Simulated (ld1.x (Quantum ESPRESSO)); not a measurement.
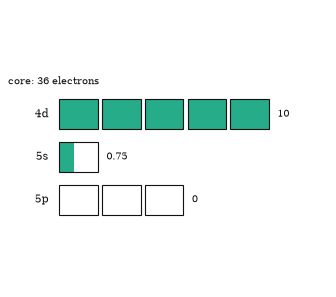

**Figure 1.** The valence shells of the reference configuration: a box for each of the 2l + 1 orbitals, shaded by the share of the shell that is filled, with the electron count at the right.

# Run report: Ag, pseudopotential generation (part 1 of 2)

Silver (Ag, Z = 47), core [Kr], reference valence 4d10 5s0.75 5p0 (an ion of charge +0.25), valence charge 11. Computed at this level: PAW potential, BP86, scalar-relativistic, made with ld1.x (Quantum ESPRESSO) 7.5.

### The input
```
 &input
   title='Ag', zed=47., rel=1, dft='BP', iswitch=3,
   config='[Kr] 4d10 5s0.75 5p0',
   nld=3, rlderiv=4.00, eminld=-3.0, emaxld=5.0, deld=0.02
 /
 &inputp
   pseudotype=3, lpaw=.true., tm=.true., lloc=-1, rcloc=1.30,
   nlcc=.true., new_core_ps=.true.,
   which_augfun='GAUSS', rmatch_augfun=0.95,
   file_pseudopw='Ag.UPF', file_wfcaegen='ae.wfc', file_wfcncgen='nc.wfc', file_beta='beta', file_chi='chi', file_wfcusgen='us.wfc'
 /
6
5S  1  0   0.75   0.00  1.90  2.20  0.0
5S  1  0   0.00   0.90  1.90  2.20  0.0
5P  2  1   0.00   0.00  3.50  3.70  0.0
5P  2  1   0.00   3.40  3.50  3.70  0.0
4D  3  2  10.00   0.00  1.30  1.55  0.0
4D  3  2   0.00   2.00  1.30  1.55  0.0
 &test
   configts(1)='4d10 5s0.75 5p0'
 /
```

### Input of the test run
```
 &input
   title='Ag', zed=47., rel=1, dft='BP', iswitch=2,
   config='[Kr] 4d10 5s0.75 5p0'
 /
 &test
   file_pseudo='Ag.UPF', nconf=8,
   configts(1)='4d10 5s0.75 5p0',
   configts(2)='4d10 5s1 5p0',
   configts(3)='4d10 5s0 5p0',
   configts(4)='4d9 5s0 5p0',
   configts(5)='4d8 5s0 5p0',
   configts(6)='4d9 5s1 5p1',
   configts(7)='4d10 5s0 5p1',
   configts(8)='4d9 5s2 5p0'
 /
```

Hardware: 1 CPU thread, shared host.

Command:
```bash
ld1.x < Ag.in > Ag.out
```

### Log
```
     Program LD1 v.7.5
     --------------------------- All-electron run ----------------------------

     Ag
     scalar relativistic calculation

     atomic number is 47.00
     dft =BP   lsd =0 sic =0 latt =0  beta=0.20 tr2=1.0E-14
     Exchange-correlation= BP
                           (   1   1   1   1   0   0   0)
     mesh =1237 r(mesh) =  99.46963 a.u. xmin = -7.00 dx = 0.01250
     1 Ry =  13.60569312 eV, c = 137.03599908

     n l     nl                  e(Ry)          e(Ha)          e(eV)
     1 0     1S 1( 2.00)     -1862.2740      -931.1370    -25337.5292
     2 0     2S 1( 2.00)      -274.3171      -137.1585     -3732.2737
     2 1     2P 1( 6.00)      -246.0715      -123.0358     -3347.9733
     3 0     3S 1( 2.00)       -50.4128       -25.2064      -685.9010
     3 1     3P 1( 6.00)       -41.1363       -20.5681      -559.6878
     4 0     4S 1( 2.00)        -7.1391        -3.5696       -97.1326
     4 1     4P 1( 6.00)        -4.4563        -2.2281       -60.6306
     3 2     3D 1(10.00)       -26.5065       -13.2533      -360.6396
     4 2     4D 1(10.00)        -0.6979        -0.3490        -9.4955
     5 0     5S 1( 0.75)        -0.4558        -0.2279        -6.2009
     5 1     5P 1( 0.00)        -0.1486        -0.0743        -2.0219

     final scf error:  3.4E-15 reached in  31 iterations

     Etot =  -10634.029437 Ry,   -5317.014718 Ha, -144683.341180 eV

     Ekin =   11047.656035 Ry,    5523.828018 Ha,  150311.017743 eV
     Encl =  -25695.690864 Ry,  -12847.845432 Ha, -349607.684484 eV
     Eh   =    4314.156792 Ry,    2157.078396 Ha,   58697.093397 eV
     Exc  =    -300.151400 Ry,    -150.075700 Ha,   -4083.767836 eV

     normalization and overlap integrals

     s(1S/1S) =  1.000000  <r> =   0.0311  <r2> =    0.0013  r(max) =   0.0202
     s(2S/2S) =  1.000000  <r> =   0.1349  <r2> =    0.0215  r(max) =   0.1136
     s(2P/2P) =  1.000000  <r> =   0.1177  <r2> =    0.0169  r(max) =   0.0907
     s(3S/3S) =  1.000000  <r> =   0.3685  <r2> =    0.1554  r(max) =   0.3328
     s(3P/3P) =  1.000000  <r> =   0.3676  <r2> =    0.1569  r(max) =   0.3246
     s(4S/4S) =  1.000000  <r> =   0.9117  <r2> =    0.9425  r(max) =   0.8186
     s(4P/4P) =  1.000000  <r> =   1.0008  <r2> =    1.1497  r(max) =   0.8714
     s(3D/3D) =  1.000000  <r> =   0.3458  <r2> =    0.1425  r(max) =   0.2725
     s(4D/4D) =  1.000000  <r> =   1.4120  <r2> =    2.4752  r(max) =   1.0381
     s(5S/5S) =  1.000000  <r> =   3.0256  <r2> =   10.5754  r(max) =   2.4592
     s(5P/5P) =  1.000000  <r> =   4.5218  <r2> =   24.4447  r(max) =   3.4465

     ------------------------ End of All-electron run ------------------------

     --------------------- Generating PAW atomic setup --------------------

      Generating local potential from pseudized AE potential:
      Matching radius rcloc =   1.3000

      Local pseudo, rcloc= 1.316 Estimated cut-off energy=    14.60 Ry

      Computing core charge for nlcc:

       r > 0.79 : true rho core
      Core charge pseudized with two Bessel functions
      Integrated core pseudo-charge :  11.93
      Wfc-us  5S rcutus= 2.225  Estimated cut-off energy=     8.66 Ry
      Wfc-us  5S rcutus= 2.225  Estimated cut-off energy=    10.66 Ry
      Wfc-us  5P rcutus= 3.669  Estimated cut-off energy=     5.61 Ry
      Wfc-us  5P rcutus= 3.669  Estimated cut-off energy=     7.08 Ry
      Wfc-us  4D rcutus= 1.568  Estimated cut-off energy=    46.97 Ry
      Wfc-us  4D rcutus= 1.568  Estimated cut-off energy=    71.46 Ry

     Required augmentation: GAUSS   radius:    0.950000
     Message from routine us2paw:
     GAUSS augmentation functions are ususally harder than BESSEL; use BESSEL instead unless you have discontinuity in local potential

     Estimated PAW energy = -357.117456 Ryd

     The PAW screened D coefficients
     0.71137     0.86726     0.00000     0.00000     0.00000     0.00000
     0.86726     1.06156     0.00000     0.00000     0.00000     0.00000
     0.00000     0.00000     0.25839     0.50008     0.00000     0.00000
     0.00000     0.00000     0.50008     1.07966     0.00000     0.00000
     0.00000     0.00000     0.00000     0.00000    -0.27967    -0.04641
     0.00000     0.00000     0.00000     0.00000    -0.04641    -0.03430

     The PAW descreened D coefficients (US)
    -0.18360    -0.31049     0.00000     0.00000     0.00000     0.00000
    -0.31049    -0.46081     0.00000     0.00000     0.00000     0.00000
     0.00000     0.00000    -1.27833    -1.82188     0.00000     0.00000
     0.00000     0.00000    -1.82188    -4.16512     0.00000     0.00000
     0.00000     0.00000     0.00000     0.00000     2.79903     1.77297
     0.00000     0.00000     0.00000     0.00000     1.77297     0.90936

     ------------------- End of pseudopotential generation -------------------

     --------------------------- All-electron run ----------------------------

     Ag
     scalar relativistic calculation

     atomic number is 47.00
     dft = SLA  PZ   B88  P86   lsd =0 sic =0 latt =0  beta=0.20 tr2=1.0E-14
     Exchange-correlation=  SLA  PZ   B88  P86
                           (   1   1   1   1   0   0   0)
     mesh =1237 r(mesh) =  99.46963 a.u. xmin = -7.00 dx = 0.01250
     1 Ry =  13.60569312 eV, c = 137.03599908

     n l     nl                  e(Ry)          e(Ha)          e(eV)
     1 0     1S 1( 2.00)     -1862.2740      -931.1370    -25337.5292
     2 0     2S 1( 2.00)      -274.3171      -137.1585     -3732.2737
     2 1     2P 1( 6.00)      -246.0715      -123.0358     -3347.9733
     3 0     3S 1( 2.00)       -50.4128       -25.2064      -685.9010
     3 1     3P 1( 6.00)       -41.1363       -20.5681      -559.6878
     4 0     4S 1( 2.00)        -7.1391        -3.5696       -97.1326
     4 1     4P 1( 6.00)        -4.4563        -2.2281       -60.6306
     3 2     3D 1(10.00)       -26.5065       -13.2533      -360.6396
     4 2     4D 1(10.00)        -0.6979        -0.3490        -9.4955
     5 0     5S 1( 0.75)        -0.4558        -0.2279        -6.2009
     5 1     5P 1( 0.00)        -0.1486        -0.0743        -2.0219

     final scf error:  3.4E-15 reached in  31 iterations

     Etot =  -10634.029437 Ry,   -5317.014718 Ha, -144683.341180 eV

     Ekin =   11047.656035 Ry,    5523.828018 Ha,  150311.017743 eV
     Encl =  -25695.690864 Ry,  -12847.845432 Ha, -349607.684484 eV
     Eh   =    4314.156792 Ry,    2157.078396 Ha,   58697.093397 eV
     Exc  =    -300.151400 Ry,    -150.075700 Ha,   -4083.767836 eV

     normalization and overlap integrals

     s(1S/1S) =  1.000000  <r> =   0.0311  <r2> =    0.0013  r(max) =   0.0202
     s(2S/2S) =  1.000000  <r> =   0.1349  <r2> =    0.0215  r(max) =   0.1136
     s(2P/2P) =  1.000000  <r> =   0.1177  <r2> =    0.0169  r(max) =   0.0907
     s(3S/3S) =  1.000000  <r> =   0.3685  <r2> =    0.1554  r(max) =   0.3328
     s(3P/3P) =  1.000000  <r> =   0.3676  <r2> =    0.1569  r(max) =   0.3246
     s(4S/4S) =  1.000000  <r> =   0.9117  <r2> =    0.9425  r(max) =   0.8186
     s(4P/4P) =  1.000000  <r> =   1.0008  <r2> =    1.1497  r(max) =   0.8714
     s(3D/3D) =  1.000000  <r> =   0.3458  <r2> =    0.1425  r(max) =   0.2725
     s(4D/4D) =  1.000000  <r> =   1.4120  <r2> =    2.4752  r(max) =   1.0381
     s(5S/5S) =  1.000000  <r> =   3.0256  <r2> =   10.5754  r(max) =   2.4592
     s(5P/5P) =  1.000000  <r> =   4.5218  <r2> =   24.4447  r(max) =   3.4465

     ------------------------ End of All-electron run ------------------------

     Computing logarithmic derivative in   3.97936
     Computing logarithmic derivative in   3.97936
     Computing the partial wave expansion
     R is outside the sphere for l=    0 j= 0.00
     R is outside the sphere for l=    0 j= 0.00
     R is outside the sphere for l=    1 j= 0.00
     R is outside the sphere for l=    1 j= 0.00
     R is outside the sphere for l=    2 j= 0.00
     R is outside the sphere for l=    2 j= 0.00

     ---------------------- Testing the pseudopotential ----------------------

     Ag
     scalar relativistic calculation

     atomic number is 47.00   valence charge is 11.00
     dft = SLA  PZ   B88  P86   lsd =0 sic =0 latt =0  beta=0.20 tr2=1.0E-14
     mesh =1237 r(mesh) =  99.46963 xmin = -7.00 dx = 0.01250

     n l     nl             e AE (Ry)        e PS (Ry)    De AE-PS (Ry)
     3 2     4D   1(10.00)       -0.69791       -0.69792        0.00001
     1 0     5S   1( 0.75)       -0.45576       -0.45576        0.00000
     2 1     5P   1( 0.00)       -0.14861       -0.14861        0.00000

     eps = 4.7E-15  iter =  4

     Etot =  -10634.029437 Ry,   -5317.014718 Ha, -144683.341180 eV
     Etotps =  -357.117494 Ry,    -178.558747 Ha,   -4858.831026 eV

     Ekin =     156.649619 Ry,      78.324810 Ha,    2131.326650 eV
     Encl =    -284.334842 Ry,    -142.167421 Ha,   -3868.572606 eV
     Ehrt =      70.719114 Ry,      35.359557 Ha,     962.182558 eV
     Ecxc =    -300.151385 Ry,    -150.075692 Ha,   -4083.767628 eV
     (Ecc =     -22.732074 Ry,     -11.366037 Ha,    -309.285628 eV)

     ---------------------- End of pseudopotential test ----------------------
```

### Output of the test run (extracts)
```
     ---------------------- Testing the pseudopotential ----------------------

     Ag
     scalar relativistic calculation

     atomic number is 47.00   valence charge is 11.00
     dft =SLA  PZ   B88  P86   lsd =0 sic =0 latt =0  beta=0.20 tr2=1.0E-14
     mesh =1237 r(mesh) =  99.46963 xmin = -7.00 dx = 0.01250

     n l     nl             e AE (Ry)        e PS (Ry)    De AE-PS (Ry)
     3 2     4D   1(10.00)       -0.69791       -0.69792        0.00001
     1 0     5S   1( 0.75)       -0.45576       -0.45576        0.00000
     2 1     5P   1( 0.00)       -0.14861       -0.14861        0.00000

     eps = 4.4E-15  iter =  4

     Etot =  -10634.029437 Ry,   -5317.014718 Ha, -144683.341180 eV
     Etotps =  -357.117494 Ry,    -178.558747 Ha,   -4858.831026 eV

     Ekin =     156.649619 Ry,      78.324810 Ha,    2131.326650 eV
     Encl =    -284.334842 Ry,    -142.167421 Ha,   -3868.572606 eV
     Ehrt =      70.719114 Ry,      35.359557 Ha,     962.182558 eV
     Ecxc =    -300.151385 Ry,    -150.075692 Ha,   -4083.767628 eV
     (Ecc =     -22.732074 Ry,     -11.366037 Ha,    -309.285628 eV)

     ---------------------- End of pseudopotential test ----------------------

     ---------------------- Testing the pseudopotential ----------------------

     Ag
     scalar relativistic calculation

     atomic number is 47.00   valence charge is 11.00
     dft =SLA  PZ   B88  P86   lsd =0 sic =0 latt =0  beta=0.20 tr2=1.0E-14
     mesh =1237 r(mesh) =  99.46963 xmin = -7.00 dx = 0.01250

     n l     nl             e AE (Ry)        e PS (Ry)    De AE-PS (Ry)
     3 2     4D   1(10.00)       -0.55703       -0.55682       -0.00021
     1 0     5S   1( 1.00)       -0.33742       -0.33794        0.00052
     2 1     5P   1( 0.00)       -0.05781       -0.05915        0.00134

     eps = 2.6E-15  iter = 14

     Etot =  -10634.128460 Ry,   -5317.064230 Ha, -144684.688460 eV
     Etotps =  -357.216611 Ry,    -178.608306 Ha,   -4860.179592 eV
     dEtot_ae =      -0.099023 Ry
     dEtot_ps =      -0.099118 Ry,   Delta E=       0.000095 Ry

     Ekin =     156.426080 Ry,      78.213040 Ha,    2128.285244 eV
     Encl =    -285.679981 Ry,    -142.839990 Ha,   -3886.874149 eV
     Ehrt =      72.261681 Ry,      36.130840 Ha,     983.170251 eV
     Ecxc =    -300.224391 Ry,    -150.112196 Ha,   -4084.760938 eV
     (Ecc =     -22.732074 Ry,     -11.366037 Ha,    -309.285628 eV)

     ---------------------- End of pseudopotential test ----------------------

     ---------------------- Testing the pseudopotential ----------------------

     Ag
     scalar relativistic calculation

     atomic number is 47.00   valence charge is 11.00
     dft =SLA  PZ   B88  P86   lsd =0 sic =0 latt =0  beta=0.20 tr2=1.0E-14
     mesh =1237 r(mesh) =  99.46963 xmin = -7.00 dx = 0.01250

     n l     nl             e AE (Ry)        e PS (Ry)    De AE-PS (Ry)
     3 2     4D   1(10.00)       -1.15782       -1.15721       -0.00061
     1 0     5S   1( 0.00)       -0.83316       -0.82884       -0.00432
     2 1     5P   1( 0.00)       -0.45484       -0.44152       -0.01332  !

     eps = 5.2E-15  iter = 12

     Etot =  -10633.547755 Ry,   -5316.773877 Ha, -144676.787557 eV
     Etotps =  -356.637028 Ry,    -178.318514 Ha,   -4852.293956 eV
     dEtot_ae =       0.481682 Ry
     dEtot_ps =       0.480466 Ry,   Delta E=       0.001217 Ry

     Ekin =     157.454782 Ry,      78.727391 Ha,    2142.281444 eV
     Encl =    -280.056937 Ry,    -140.028469 Ha,   -3810.368747 eV
     Ehrt =      65.897153 Ry,      32.948576 Ha,     896.576437 eV
     Ecxc =    -299.932025 Ry,    -149.966012 Ha,   -4080.783089 eV
     (Ecc =     -22.732074 Ry,     -11.366037 Ha,    -309.285628 eV)

     ---------------------- End of pseudopotential test ----------------------
```

(Continued in part 2.) Outcome of the run: generated, with a ghost state.

Cost: the run behind this took 1.4 s on one thread (processor not recorded).
